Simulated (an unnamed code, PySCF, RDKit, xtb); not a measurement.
# ZrHI3O: which of the isomers drawn lies lowest?

Which of a sample of isomers of ZrHI3O is the most stable in the gas at 298.15 K, and what are its properties? The sample is small against all isomers, and the most stable one of this formula need not be in it. One structure proposed beforehand is put among the starts (marked given), to see whether the search confirms or beats it.

The funnel: GFN2-xTB relaxations, single points with a density functional, relaxations at PBE0-D4/def2-SVP, harmonic vibrations (at GFN2-xTB), and a last energy at a higher level. All values are calculated.

1 further run of the same task is left out (set aside as unsound or not needed).

**1. Possible bonding patterns**

Isomers were drawn by moving bonds and hydrogen atoms under normal valences; this is a sample, not all of them. O–O, O–halogen and N–halogen bonds and N–N–N chains are not drawn. That gives 1 candidate.

```csv
label,SMILES,spin
c732,[OH][Zr]([I])([I])[I],singlet
```

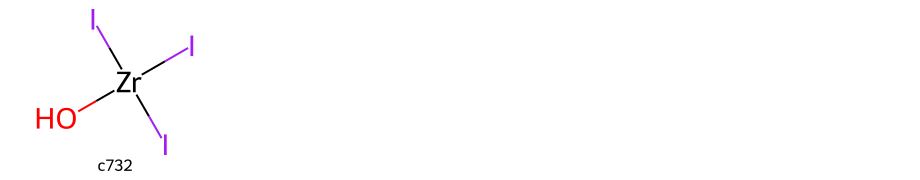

Structural formulas of the candidates.

Candidates are built by distance geometry, with a force field where one applies, in up to four conformers (letters a to d). 6 more come from a given structure, shaken or with two atoms exchanged.

**2. First filter: tight binding**

All 8 starts are relaxed the same way. One of them, c412 (given structure shaken), in full:

Input file start.xyz:

```xyz
6
c412
I      2.076419    -1.278265    -0.801285
I     -1.756622    -1.161854    -1.882515
I      0.384056     2.577400    -1.852124
O     -0.453644     0.233072     1.363528
Zr     0.424530     0.112520    -0.108434
H     -0.640047    -0.160010     2.141322
```

Run with:

```bash
xtb start.xyz --gfn 2 --opt
```

Output, shortened:

```text
* xtb version 6.7.1
[...]
          :  # basis functions                  45          :
[...]
          :  # electrons                        32          :
[...]
          :  Hamiltonian                  GFN2-xTB          :
[...]
          :  net charge                          0          :
          :  unpaired electrons                  0          :
[...]
   *** convergence criteria satisfied after 15 iterations ***
[...]
   *** GEOMETRY OPTIMIZATION CONVERGED AFTER 35 ITERATIONS ***
[...]
   *** convergence criteria satisfied after 3 iterations ***
[...]
         ::                     SUMMARY                     ::
         :::::::::::::::::::::::::::::::::::::::::::::::::::::
         :: total energy             -17.883107879316 Eh    ::
         :: gradient norm              0.000135619949 Eh/a0 ::
         :: HOMO-LUMO gap              2.617665177262 eV    ::
         ::.................................................::
         :: SCC energy               -17.955001850698 Eh    ::
         :: -> isotropic ES            0.066060875058 Eh    ::
         :: -> anisotropic ES         -0.005215938823 Eh    ::
         :: -> anisotropic XC         -0.025870713910 Eh    ::
         :: -> dispersion             -0.006749798656 Eh    ::
         :: repulsion energy           0.071893971382 Eh    ::
         :: add. restraining           0.000000000000 Eh    ::
         :: total charge              -0.000000000000 e     ::
         :::::::::::::::::::::::::::::::::::::::::::::::::::::
[...]
        16        2.0000           -0.4462098             -12.1420 (HOMO)
        17                         -0.3500124              -9.5243 (LUMO)
[...]
     #   Z          covCN         q      C6AA      α(0)
     1  53          0.799    -0.258   390.939    34.133
     2  53          0.799    -0.257   390.921    34.133
     3  53          0.799    -0.258   390.942    34.134
     4   8          1.508    -0.667    26.968     7.003
     5  40          3.086     1.131   100.533    24.127
     6   1          0.814     0.309     0.692     1.306
[...]
     #   Z sym  total        # sym  WBO       # sym  WBO       # sym  WBO
 ---------------------------------------------------------------------------
     1  53      1.154 --     5      1.027
     2  53      1.154 --     5      1.028
     3  53      1.154 --     5      1.027
     4   8      1.950 --     5      1.005     6      0.845
     5  40      4.137 --     2      1.028     1      1.027     3      1.027
                             4      1.005
     6   1      0.904 --     4      0.845
 ---------------------------------------------------------------------------
[...]
molecular dipole:
                 x           y           z       tot (Debye)
 q only:       -0.246       0.048       0.952
   full:       -0.842       0.170       3.283       8.625
molecular quadrupole (traceless):
[...]
          | TOTAL ENERGY              -17.883107879316 Eh   |
          | GRADIENT NORM               0.000135619949 Eh/α |
          | HOMO-LUMO GAP               2.617665177262 eV   |
           -------------------------------------------------
[...]
```

**3. Distinct minima at GFN2-xTB**

8 of the 8 relaxations converged; the search merged 6 into others by its test of bonds and energy. 2 distinct structures remain:

```csv
label,start,SMILES after,spin,energy (kcal/mol)
c822,altered,[OH][Zr]([I])([I])[I],singlet,0.0
c762,altered,[OH][Zr]([I])([I])[I],triplet,74.9
```

GFN2-xTB has no spin polarisation, so it can't rank spin states and is rough for open shells.

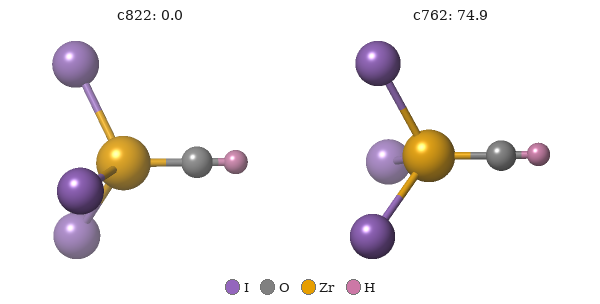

The 2 lowest minima that did not fall apart, with their GFN2-xTB energies in kcal/mol.

**4. Second filter: single points**

A choice of the minima (the low ones first, few conformers of a pattern, up to a cap) and the lowest that fell apart get a single point at r2SCAN-D4/def2-SVP on the tight-binding geometry, and one at HF/STO-3G for comparison. The first, c822:

Input file input.yaml:

```yaml
crystal:
  periodic: [false, false, false]
  atoms:
    - {symbol: I, position_ang: [2.424101, -1.044697, -1.128360]}
    - {symbol: I, position_ang: [-1.395049, 0.748140, -2.400043]}
    - {symbol: I, position_ang: [-1.363214, -2.448308, 0.632580]}
    - {symbol: O, position_ang: [0.134264, 1.113799, 1.172756]}
    - {symbol: Zr, position_ang: [-0.018825, -0.135679, -0.145003]}
    - {symbol: H, position_ang: [0.218723, 1.766745, 1.868070]}
basis:
  gaussian:
    orbitals: def2-SVP
hamiltonian:
  xc: r2scan
  dispersion: d4
scf:
  lower_state_search: off
output:
  orbitals: {seedname: orbitals}
```

Run with:

```bash
dft run input.yaml --threads 2 --pin off --max-ram 6090MiB --events-out events.jsonl --progress --plain --runs-dir runs
```

Output, shortened:

```text
Warning: RAYON_NUM_THREADS=2 ignored (pool sized by the plan → 2); use --threads N
Functional definition: r2SCAN
  name "r2SCAN"
[...]
1427 factors; their error is unknown
[...]
mean field -27661.31248253 eV, -1016.5344842221 hartree, gradient 8.8e-6 eV, S^2 0.000000; 0 other end points of the search recorded, 0 dependent functions left out
reference -27661.31250303 eV, -1016.5344849753 hartree; 48, 48 occupied and 80, 80 virtual orbitals, 1427 factors
Total energy: -27661.37854170 eV, -1016.5369118515 hartree
Checks for a lower state left out: stability, starts, cluster_reference, orbital_swaps, neighbouring_geometries, increment
```

It took 3.3 s on 2 threads of Arm Neoverse V2, shared host; peak memory 0.19 GiB.

Relative energies in kcal/mol, each column from its lowest structure that stays in one piece:

```csv
label,SMILES,spin,GFN2-xTB,HF/STO-3G,r2SCAN-D4/def2-SVP
c822,[OH][Zr]([I])([I])[I],singlet,0.0,0.0,0.0
c762,[OH][Zr]([I])([I])[I],triplet,74.9,–,71.6
```

**5. Relaxing the best candidates**

2 candidates are relaxed at PBE0-D4/def2-SVP (chosen among the lowest in one piece, with other spins of them). The first, c822:

input.yaml: that of step 4 with these lines changed.

```diff
@@ -12,8 +12,9 @@
     orbitals: def2-SVP
+total_charge: 0
 hamiltonian:
-  xc: r2scan
+  xc: {name: PBE0}
   dispersion: d4
 scf:
-  lower_state_search: off
-output:
-  orbitals: {seedname: orbitals}
+  lower_state_search: "off"
+relax:
+  f_tol: 0.006
```

Run with:

```bash
dft run input.yaml --threads 2 --pin off --max-ram 6090MiB --events-out events.jsonl --progress --plain --runs-dir runs
```

Output, shortened:

```text
Warning: RAYON_NUM_THREADS=2 ignored (pool sized by the plan → 2); use --threads N
[...]
Functional definition: PBE0
  name "PBE0"
[...]
1660 factors; integrals over basis functions are off by at most 2.6e-4 eV
[...]
mean field -27650.58785773 eV, -1016.1403615299 hartree, gradient 2.8e-6 eV, S^2 0.000000; 0 other end points of the search recorded, 0 dependent functions left out
[...]
reference -27650.58790365 eV, -1016.1403632176 hartree; 48, 48 occupied and 80, 80 virtual orbitals, 1660 factors
relax step   1: F+E_penalty+E_count = -27650.84894371 eV  Δ(F+E_penalty+E_count) = +0.000e0 eV  max|allowed force component| = 2.372e0 eV/Å  Δτ_max = 0.0000 Å  (17 SCF iters, accepted)
[...]
relax step   3: F+E_penalty+E_count = -27651.06217903 eV  Δ(F+E_penalty+E_count) = -9.562e-3 eV  max|allowed force component| = 5.021e-2 eV/Å  Δτ_max = 0.0267 Å  (23 SCF iters, accepted)
[...]
relax step   4: F+E_penalty+E_count = -27651.06260260 eV  Δ(F+E_penalty+E_count) = -4.236e-4 eV  max|allowed force component| = 4.662e-3 eV/Å  Δτ_max = 0.0044 Å  (23 SCF iters, accepted)
Total energy: -27651.06264839 eV, -1016.1578097649 hartree
Atom 0 at     2.445045    -0.970457    -1.049883 Å, force    -0.001763     0.000747     0.000782 eV/Å
Atom 1 at    -1.390858     0.833917    -2.324090 Å, force     0.001041    -0.000586     0.001803 eV/Å
Atom 2 at    -1.358951    -2.378496     0.721255 Å, force     0.000974     0.001787    -0.000506 eV/Å
Atom 3 at     0.125618     1.048083     1.103421 Å, force     0.001975     0.000428     0.003273 eV/Å
Atom 4 at    -0.029191    -0.236104    -0.249875 Å, force    -0.000608     0.000226    -0.000691 eV/Å
Atom 5 at     0.208337     1.703057     1.799172 Å, force    -0.001619    -0.002602    -0.004662 eV/Å
Dipole moment:     0.050577     0.407809     0.431839 e Å
Checks for a lower state left out: stability, starts, cluster_reference, orbital_swaps, neighbouring_geometries, increment
```

Wall time 20 s (2 threads of Arm Neoverse V2, shared host); peak memory 0.41 GiB.

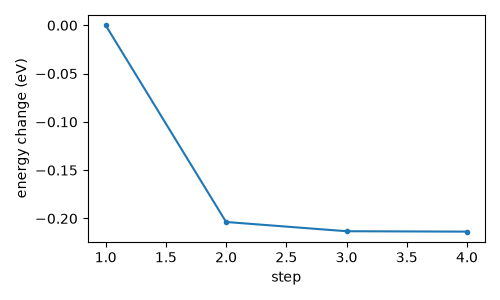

Energy along the run, all evaluated steps.

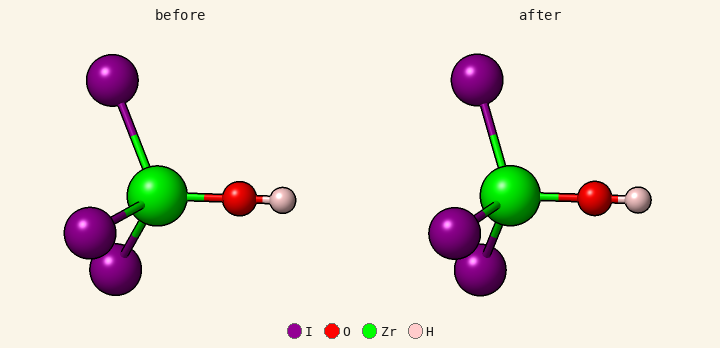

Before and after, at one scale.

After the run. Bond lengths: I1–Zr5 2.702 Å, I2–Zr5 2.702 Å, I3–Zr5 2.702 Å, O4–Zr5 1.872 Å, O4–H6 0.959 Å. Angles: I1–Zr5–I2 110.0°, I1–Zr5–I3 110.0°, I1–Zr5–O4 108.9°, I2–Zr5–I3 110.0°, I2–Zr5–O4 109.0°, I3–Zr5–O4 109.0°, Zr5–O4–H6 179.7°.

**6. After refinement**

```csv
label,spin,r2SCAN-D4/def2-SVP (kcal/mol),"PBE0-D4/def2-SVP, relaxed (kcal/mol)",time
c822,singlet,0.0,0.0,20 s
c762,triplet,71.6,60.1,3.1 min
```

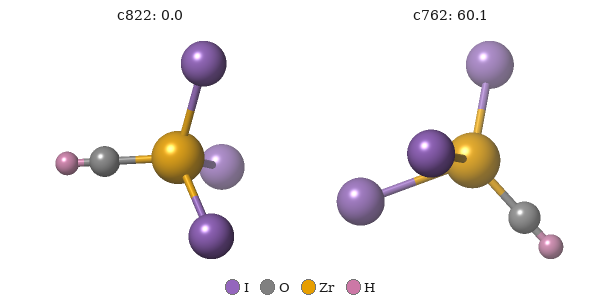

The relaxed structures, with energies at PBE0-D4/def2-SVP in kcal/mol.

**7. Harmonic analysis of the finalists**

The lowest few go on as finalists. In this search the thermal terms come from GFN2-xTB at its own nearest minimum. The first, c822:

Input file start.xyz:

```xyz
6
c822
I      2.445045    -0.970457    -1.049883
I     -1.390858     0.833917    -2.324090
I     -1.358951    -2.378496     0.721255
O      0.125618     1.048083     1.103421
Zr    -0.029191    -0.236104    -0.249875
H      0.208337     1.703057     1.799172
```

Run with:

```bash
xtb start.xyz --gfn 2 --ohess tight
```

Output, shortened:

```text
* xtb version 6.7.1
[...]
          :  # basis functions                  45          :
[...]
          :  # electrons                        32          :
[...]
          :  Hamiltonian                  GFN2-xTB          :
[...]
          :  net charge                          0          :
          :  unpaired electrons                  0          :
[...]
   *** convergence criteria satisfied after 14 iterations ***
[...]
   *** GEOMETRY OPTIMIZATION CONVERGED AFTER 12 ITERATIONS ***
[...]
   *** convergence criteria satisfied after 3 iterations ***
[...]
         ::                     SUMMARY                     ::
         :::::::::::::::::::::::::::::::::::::::::::::::::::::
         :: total energy             -17.883108137042 Eh    ::
         :: gradient norm              0.000024655893 Eh/a0 ::
         :: HOMO-LUMO gap              2.618371765295 eV    ::
         ::.................................................::
         :: SCC energy               -17.955024075184 Eh    ::
         :: -> isotropic ES            0.066058199534 Eh    ::
         :: -> anisotropic ES         -0.005215894020 Eh    ::
         :: -> anisotropic XC         -0.025869867729 Eh    ::
         :: -> dispersion             -0.006749911236 Eh    ::
         :: repulsion energy           0.071915938142 Eh    ::
         :: add. restraining           0.000000000000 Eh    ::
         :: total charge              -0.000000000000 e     ::
         :::::::::::::::::::::::::::::::::::::::::::::::::::::
[...]
        16        2.0000           -0.4462118             -12.1420 (HOMO)
        17                         -0.3499883              -9.5237 (LUMO)
[...]
     #   Z          covCN         q      C6AA      α(0)
     1  53          0.799    -0.257   390.930    34.133
     2  53          0.799    -0.258   390.937    34.133
     3  53          0.799    -0.258   390.934    34.133
     4   8          1.508    -0.667    26.968     7.003
     5  40          3.086     1.131   100.533    24.127
     6   1          0.814     0.309     0.692     1.306
[...]
          | TOTAL ENERGY              -17.883108137042 Eh   |
          | TOTAL ENTHALPY            -17.859243197472 Eh   |
          | TOTAL FREE ENERGY         -17.909230740735 Eh   |
          | GRADIENT NORM               0.000024646458 Eh/α |
[...]
```

**8. Zero-point energy and free-energy terms**

As xtb prints them, at 298.15 K, with its own treatment of low modes:

```csv
label,SMILES,spin,lowest mode (cm⁻¹),zero-point (kcal/mol),G − E (kcal/mol)
c822,[OH][Zr]([I])([I])[I],singlet,38,8.5,-16.4
c762,[OH][Zr]([I])([I])[I] ‡,triplet,10,7.7,-18.8
```

‡ marks the bonded skeleton alone, with all bonds drawn single: no Lewis structure was assigned that passes a check against the bond lengths.

**9. Last filter: a higher level**

Single points at CCSD(T)/def2-SVP + MP2/def2-TZVPP - MP2/def2-SVP on the refined geometries decide the order.

c822, CCSD(T)/def2-SVP:

Input file input.yaml:

```yaml
basis:
  gaussian:
    orbitals: def2-SVP
crystal:
  periodic: [false, false, false]
  atoms:
    - {symbol: I, position_ang: [2.445045, -0.970457, -1.049883]}
    - {symbol: I, position_ang: [-1.390858, 0.833917, -2.324090]}
    - {symbol: I, position_ang: [-1.358951, -2.378496, 0.721255]}
    - {symbol: O, position_ang: [0.125618, 1.048083, 1.103421]}
    - {symbol: Zr, position_ang: [-0.029191, -0.236104, -0.249875]}
    - {symbol: H, position_ang: [0.208337, 1.703057, 1.799172]}
correlation:
  method: ccsd_t
  frozen_orbitals: {H: 0, O: 1, I: 4, Zr: 0}
```

Run with:

```bash
dft run input.yaml --threads 2 --pin off --max-ram 6090MiB --events-out events.jsonl --progress --plain --runs-dir runs
```

Output, shortened:

```text
Warning: RAYON_NUM_THREADS=2 ignored (pool sized by the plan → 2); use --threads N
Functional definition: HF
  name "HF"
[...]
1513 factors; integrals over basis functions are off by at most 6.1e-4 eV
[...]
mean field -27542.21538119 eV, -1012.1577464748 hartree, gradient 2.7e-6 eV, S^2 0.000000; 0 other end points of the search recorded, 0 dependent functions left out
13 core orbitals not correlated: weight in the atoms' cores, before any rotation towards them, 1.000 or more for the frozen orbitals, at most 0.000 for the correlated occupied ones
reference -27542.21538119 eV, -1012.1577464748 hartree; 35, 35 occupied and 80, 80 virtual orbitals, 1513 factors
second order -21.64018687 eV of doubles, -0.00000000 eV of singles
cycle   1  -21.08121995 eV  change    5.6e-1 eV  update   2.0e-1
[...]
cycle  10  -21.87403835 eV  change   -1.3e-5 eV  update   2.4e-5
perturbative correction -0.81265580 eV, -0.0298645500 hartree
Total energy: -27564.90207534 eV, -1012.9914671072 hartree
```

Wall time 78 s (2 threads of Arm Neoverse V2, shared host); peak memory 1.2 GiB.

**10. c822 at MP2/def2-TZVPP**

Input file input.yaml:

```yaml
crystal:
  periodic: [false, false, false]
  atoms:
    - symbol: I
      position_ang: [2.445045, -0.970457, -1.049883]
    - symbol: I
      position_ang: [-1.390858, 0.833917, -2.324090]
    - symbol: I
      position_ang: [-1.358951, -2.378496, 0.721255]
    - symbol: O
      position_ang: [0.125618, 1.048083, 1.103421]
    - symbol: Zr
      position_ang: [-0.029191, -0.236104, -0.249875]
    - symbol: H
      position_ang: [0.208337, 1.703057, 1.799172]
basis:
  gaussian:
    orbitals: def2-TZVPP
correlation:
  method: mp2
  frozen_orbitals: {H: 0, O: 1, I: 4, Zr: 0}
```

Run with:

```bash
dft run input.yaml --threads 2 --pin off --max-ram 6090MiB --events-out events.jsonl --progress --plain --runs-dir runs
```

Output:

```text
Warning: RAYON_NUM_THREADS=2 ignored (pool sized by the plan → 2); use --threads N
[... 2 set-up lines as earlier in the session ...]
  exchange = exact_x
  correlation = 0
2096 factors; integrals over basis functions are off by at most 9.1e-4 eV
mean field evaluation 1: about -27541.3034 eV, gradient 4.6e1 eV
mean field evaluation 2: about -27541.3950 eV, gradient 4.6e1 eV
mean field evaluation 4: about -27545.9063 eV, gradient 5.0e0 eV
mean field evaluation 8: about -27545.9770 eV, gradient 5.2e-1 eV
mean field evaluation 16: about -27545.9784 eV, gradient 2.6e-6 eV
mean field -27545.97842726 eV, -1012.2960358671 hartree, gradient 2.6e-6 eV, S^2 0.000000; 0 other end points of the search recorded, 0 dependent functions left out
13 core orbitals not correlated: weight in the atoms' cores, before any rotation towards them, 1.000 or more for the frozen orbitals, at most 0.000 for the correlated occupied ones
reference -27545.97842726 eV, -1012.2960358671 hartree; 35, 35 occupied and 203, 203 virtual orbitals, 2096 factors
second order -56.70982392 eV of doubles, -0.00000000 eV of singles
Total energy: -27602.68825118 eV, -1014.3800834567 hartree
```

Run time: 13 s. Hardware: 2 threads of Arm Neoverse V2, shared host; peak memory 0.88 GiB.

**11. c762 at CCSD(T)/def2-SVP**

Input file input.yaml:

```yaml
crystal:
  periodic: [false, false, false]
  atoms:
    - {symbol: I, position_ang: [2.558964, -0.770964, -1.246443]}
    - {symbol: I, position_ang: [-2.215336, -1.487426, -1.464895]}
    - {symbol: I, position_ang: [1.072955, 2.043590, -1.751912]}
    - {symbol: O, position_ang: [-0.180057, 0.126271, 1.539265]}
    - {symbol: Zr, position_ang: [-0.117956, -0.173203, -0.321469]}
    - {symbol: H, position_ang: [-0.211891, 0.277150, 2.484860]}
basis:
  gaussian: {orbitals: def2-SVP}
total_charge: 0
magnetization: {spin_polarized: true, initial_magnetization: 2}
correlation: {method: ccsd_t, frozen_orbitals: {H: 0, O: 1, I: 4, Zr: 0}}
scf: {omitted_lower_state_checks: [cluster_reference]}
```

Run with:

```bash
dft run input.yaml --threads 2 --pin off --max-ram 6090MiB --events-out events.jsonl --progress --plain --runs-dir runs
```

Output, shortened:

```text
Warning: RAYON_NUM_THREADS=2 ignored (pool sized by the plan → 2); use --threads N
[... 2 set-up lines as earlier in the session ...]
[...]
1514 factors; integrals over basis functions are off by at most 9.8e-4 eV
[...]
mean field -27540.12006807 eV, -1012.0807451376 hartree, gradient 2.8e-6 eV, S^2 2.020426; 9 other end points of the search recorded, 0 dependent functions left out
13 core orbitals not correlated: weight in the atoms' cores, before any rotation towards them, 1.000 or more for the frozen orbitals, at most 0.000 for the correlated occupied ones
reference -27540.12006807 eV, -1012.0807451376 hartree; 36, 34 occupied and 79, 81 virtual orbitals, 1514 factors
second order -20.62472360 eV of doubles, -0.00000000 eV of singles
cycle   1  -20.59112370 eV  change    3.4e-2 eV  update   1.5e-1
[...]
cycle  13  -21.26155524 eV  change    1.2e-5 eV  update   4.0e-5
perturbative correction -0.66911805 eV, -0.0245896346 hartree
Total energy: -27562.05074135 eV, -1012.8866825157 hartree
Checks for a lower state left out: cluster_reference
```

Run time: 6.2 min. Hardware: 2 threads of Arm Neoverse V2, shared host; peak memory 3.3 GiB.

(Continued in part 2 of 2.)
